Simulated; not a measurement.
# Pb adsorbed on Zr: density of states

Pb on a (0001) slab of Zr, 4 metal layers, one Pb atom per 2 × 2 cell, in a hollow between three metal atoms. A PBE calculation by the program (a plane-wave cutoff of 420 eV and 6 × 6 × 1 k-points). Curves are smoothed (Gaussian, σ = 0.15 eV).

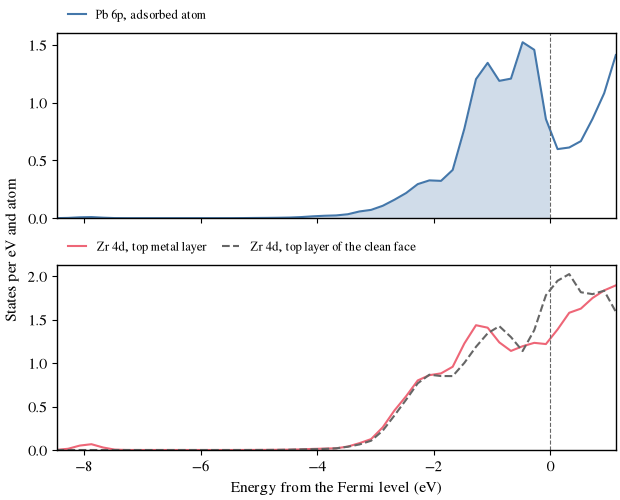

The filled Pb 6p states hold 2.3 electrons and peak at −0.5 eV. Counted from −6.5 eV up, the filled Zr 4d states of the top metal layer are centred at −1.3 eV, much as without Pb.

Spin–orbit coupling is left out. It splits the 6p states of Pb by over 1 eV, so the real states there look different.

What the underlying runs cost (PBE, cutoff 420 eV), all on 8 threads of Arm Neoverse V2, shared host:

| run | formula | atoms | k-mesh | wall time |
| --- | --- | --- | --- | --- |
| relaxation of atoms and DOS | Zr | 4 | 18×18×1 | 9.2 s |
| SCF, states at listed k-points and DOS | Zr16Pb | 17 | 6×6×1 | 2.2 min |
